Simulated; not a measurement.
Mo: single-point calculation

System: Mo (Im-3m, 1 atom in the cell).
Method: DFT, r2SCAN, plane waves, PAW, no spin polarisation.

Figures and captions count atoms from 1; the log counts them from 0 in places.

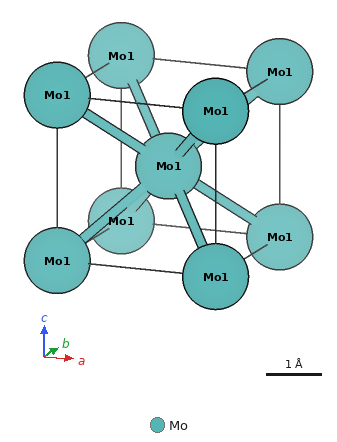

Fig. 1: The structure (ball-and-stick view of the cell 2 times as large as that of the calculation, set on its symmetry axes, seen slightly off an axis; atoms are numbered from 1 in the order of the input). An atom can appear more than once, as a periodic image. Near neighbours in the periodic cell (some may lie outside the picture): Mo has 8 Mo at 2.73 Å.

Input:
```yaml
crystal:
  lattice:
    - [-1.5749987402, 1.5749987402, 1.5749987402]
    - [1.5749987402, -1.5749987402, 1.5749987402]
    - [1.5749987402, 1.5749987402, -1.5749987402]
  atoms:
    - { symbol: Mo, position: [0.0, 0.0, 0.0] }
basis:
  ecutwfc: "250 eV"
  ecutrho_ratio: 4
kpoints:
  mp_grid: { grid: [16, 16, 16] }
hamiltonian:
  xc: r2scan
scf:
  occupations: { method: gaussian, width: 0.05 }
output:
  forces: true
  stress: true
  write_density: true
  write_potential: true
  elf: true
  volumetric_format: npy
```

Run on 4 threads of Arm Neoverse V1, 24 GiB of memory available, shared host.

Launched with:
```bash
dft run input.yaml --threads 4 --pin off --max-ram 9216MiB --backend cpu --events-out ev --progress --plain --runs-dir out
```

What the program printed:
```
Warning: basis.ecutwfc = 250 eV is below the records' recommended 500 eV, and the density's cutoff is lower with it unless basis.ecutrho_ratio is high enough to keep the records' density cutoff: compare with a run at a higher cutoff
Warning: basis.ecutrho_ratio = 4 (ecutrho = 1000 eV) is below the records' recommended 2000 eV
Engine: dft, aarch64-unknown-linux-gnu
Pseudopotentials: kind: paw
Pseudopotential: Mo, paw, valence charge 14, recommended cutoff 500 eV (meta_gga), Mo.paw
Functional definition: r2SCAN
  parameter k0 = 0.174
  parameter k1 = 0.065
  parameter a1 = 4.9479
  exchange = r2scan_x(k0 = k0, k1 = k1, a1 = a1)
  correlation = r2scan_c
Crystal: 1 atoms, lattice volume = 15.628 Å³
Basis set: ecut = 250 eV, 141 PW (Γ), exchange–correlation on 60×60×60 points (64 copies of the dense FFT grid, shifted against one another)
Bands: 11, of which v1, the nominal top of the filled ones, is band 7 counted from 1 (6 counted from 0)
Symmetry: 48 space group operations
Space group: Im-3m (ITA 229), of the structure as read, at distance tolerance 2.5e-5 Å
k-points: 145 of 4096
Non-local potential: Mo, projectors of the file, l = 0: 3, l = 1: 2, l = 2: 2, l = 3: 1
PAW form: soft (Blöchl's): semilocal exchange-correlation on the pseudo side does not see the compensation charge
PAW frozen core: Mo, regenerated for the run's functional (the file was generated under x = pbe(κ = 0.804, μ = 0.2195149727645171), c = pbe(β = 0.06672455060314922))
PAW one-centre angular grid: Mo, 590 points (default); XC on 160 Gauss nodes
Initial density: superposition of atomic densities (neutral atoms: chi_scale 0, normalization atom), corrected by the library's trained network
Initial wavefunctions: pseudopotential atomic-orbital guess
Functional: x = r2scan, c = r2scan; τ floored in thin density (d = 2e-4 eV/Å³)
SCF iter   1: F=—  HF=-4967.065444 eV  |F-HF|=—  |Δ(HF+E_count)|=         —  Δρ=2.56e-2  dr2=5.09e-2  dr2_τ=3.97e-2  ethr=1.77e-3  ⟨swp⟩=5.0  Hψ=8854  notcnv=0
preconditioner: auto → none  [metal: Δε(μ)=0.026 eV  Ē_g=8.852 eV  σ=0.050 eV  W_gap=0.28  n_scr=0 (ndim 8)  ℏωp=23.0 eV  f_vac=0.000  D(μ)=0.37/eV (n_scr^D=0)]
SCF iter   2: F=—  HF=-4967.050833 eV  |F-HF|=—  |Δ(HF+E_count)|=   1.46e-2  Δρ=8.81e-3  dr2=2.72e-3  dr2_τ=1.15e-3  ethr=3.63e-4  ⟨swp⟩=3.0  Hψ=4284  notcnv=0  defer=19
SCF iter   3: F=—  HF=-4967.051801 eV  |F-HF|=—  |Δ(HF+E_count)|=   9.69e-4  Δρ=3.47e-3  dr2=4.12e-4  dr2_τ=2.06e-4  ethr=1.94e-5  ⟨swp⟩=1.1  Hψ=1616  notcnv=0  defer=19
SCF iter   4: F=—  HF=-4967.052128 eV  |F-HF|=—  |Δ(HF+E_count)|=   3.27e-4  Δρ=1.66e-4  dr2=1.64e-6  dr2_τ=2.47e-7  ethr=2.94e-6  ⟨swp⟩=2.1  Hψ=1991  notcnv=0  defer=19
SCF iter   5: F=—  HF=-4967.052131 eV  |F-HF|=—  |Δ(HF+E_count)|=   3.31e-6  Δρ=3.22e-5  dr2=1.24e-7  dr2_τ=2.59e-8  ethr=1.17e-8  ⟨swp⟩=2.0  Hψ=2456  notcnv=0  defer=19
SCF iter   6: F=-4967.052131 eV  HF=-4967.052131 eV  |F-HF|=1.27e-9  |Δ(HF+E_count)|=   3.87e-8  Δρ=4.34e-6  dr2=2.00e-9  dr2_τ=8.85e-11  ethr=7.14e-10  ⟨swp⟩=7.8  Hψ=8411  notcnv=0
SCF 1 converged in 6 iterations: F = -4967.052131 eV  dr2 = 2.00e-9
  greatest PAW one-centre occupation: 0.998 electrons in one spin orbital (limit 2), on the Mo atom at site 0 (counted from 0), in its partial waves of l = 0
SCF converged after 6 iterations
Free energy (F): -4967.052131 eV
Harris-Foulkes:  -4967.052131 eV  (|F-HF|=1.27e-9)
Internal energy: -4967.051751 eV  (E = F + TS)
E sigma→0 (E₀):  -4967.051941 eV
Entropy (-TS):   -0.000381 eV (-0.381 meV/atom)
Fermi energy:    21.065978 eV
--- Per-component energies (eV) ---
  E_band       = -68.534916
  E_kinetic    = 440.462222
  E_local      = -778.552849  (includes V_loc(G=0)·N_el)
  E_nonlocal   = 140.849001
  E_hartree    = 256.151530
  E_xc         = -178.628357
  E_vxc        = -256.503320  (∫ρ·V_xc dr)
  E_paw        = -3216.774843  (= ΣΔE_a)
  E_vpaw       = -144.079237  (= ΣTr[D̂ρ^β])
  E_aug_tail   = 0.000498  (compensation charges beyond the density's cutoff)
  E_vtau       = 16.984409  (kinetic-family band-sum trace: ∫τ·v_τ [+ j·A + Jᵃ·Aᵃ] dr)
  E_ewald      = -1630.337750
  E_core_change = -0.221204  (= ΣΔE_core)
  E_smearing   = -0.000381  (= −TS)
  E_closure    = -0.000000  (closes the sum)
  Σ components = -4967.052131   (vs F -4967.052131, Δ=0.00e0)
--- Forces (eV/Å), atoms counted from 1 ---
  atom   1  Mo    -0.00000000    -0.00000000     0.00000000
  max |Σ_I F_I| component: 9.45e-32 eV/Å
--- Stress (GPa, compression-positive) ---
        0.188155       0.000000      -0.000000
        0.000000       0.188155       0.000000
       -0.000000      -0.000000       0.188155
  P = ⅓ Tr σ = 0.1882 GPa (1.882 kbar)
--- Band table (eV; the first three rows and the last of 145) ---
  k-point 0: bands = ["-42.3975", "-14.7720", "-14.7720", "-14.7720", "13.4048", "19.6330", "19.6330", "19.6330", "22.9937", "22.9937", "36.4661"]
  k-point 1: bands = ["-42.3867", "-14.8249", "-14.7899", "-14.7657", "13.5888", "19.5315", "19.6166", "19.8020", "22.8513", "23.0290", "36.6003"]
  k-point 2: bands = ["-42.3561", "-14.9918", "-14.8403", "-14.7650", "14.1069", "19.2549", "19.5426", "20.3003", "22.5371", "23.0447", "36.8988"]
  k-point 144: bands = ["-41.9093", "-15.7518", "-15.7518", "-15.7518", "15.4819", "15.4819", "25.3330", "25.3330", "25.3330", "30.6979", "30.6979"]
```

File rho_z.tsv:
```
# z_ang	rho[e/angstrom^3]
# format = dft-planar-average/11
# lattice	-1.574998740	1.574998740	1.574998740
# lattice	1.574998740	-1.574998740	1.574998740
# lattice	1.574998740	1.574998740	-1.574998740
# sites	1
# site	42	0.000000000	0.000000000	0.000000000
0.000000	1.602223e0
0.181865	1.538537e0
0.363730	1.348427e0
0.545596	1.060643e0
0.727461	7.534844e-1
0.909326	5.135570e-1
1.091191	3.775062e-1
1.273056	3.254875e-1
1.454922	3.254875e-1
1.636787	3.775062e-1
1.818652	5.135570e-1
2.000517	7.534844e-1
2.182382	1.060643e0
2.364247	1.348427e0
2.546113	1.538537e0
```

Key numbers:

- outcome: converged
- space group (tolerance 0.01 Å): Im-3m (229)
- electrons treated: 14
- free energy: −4967.0521 eV
- Fermi energy: 21.066 eV
- pressure: 0.19 GPa
- largest force (length of the vector): under 0.001 eV/Å
- wall time: 0.72 s (CPU time 2.1 s)
- peak memory: 0.27 GiB

Remarks:

Settings chosen away from the usual ones: basis.ecutwfc = "250 eV". These settings are looser than, or depart from, a standard set-up, so the numbers are not reference values for this system. Warnings of the run: the cutoff is below the recommended one.
